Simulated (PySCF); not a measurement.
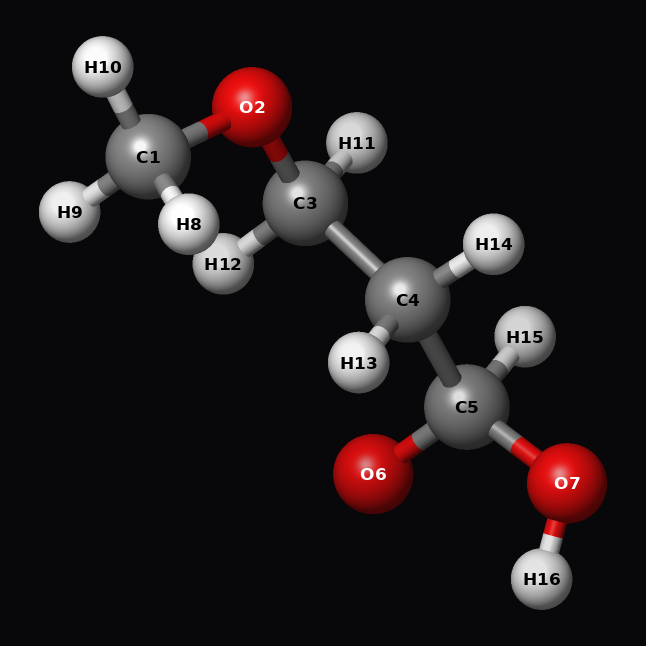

The species is neutral and a spin doublet. The geometry was computed by an optimisation with GFN2-xTB. No frequency run is at hand to confirm it as a minimum. Level of theory: UKS B3LYP, pcH-1 on C H O, non-relativistic (PySCF 2.14.0).

Give the isotropic hyperfine couplings (Fermi-contact term alone) of C1, O2, C3, C4, C5, O6, O7, H8, H9, H10, H11, H12, H13, H14, H15, H16.

```tsv
atom	isotope	a_iso (MHz)
C1	13C	−0.3
O2	17O	−3.8
C3	13C	−7.3
C4	13C	94.3
C5	13C	−60.3
O6	17O	−40.1
O7	17O	2.4
H8	1H	0.8
H9	1H	1.0
H10	1H	0.1
H11	1H	−0.2
H12	1H	−0.2
H13	1H	−6.3
H14	1H	−1.2
H15	1H	337.3
H16	1H	−5.3
```

Cost: the PySCF run behind this (16 atoms in its input) needed 54 s of wall time on one thread (processor not recorded).
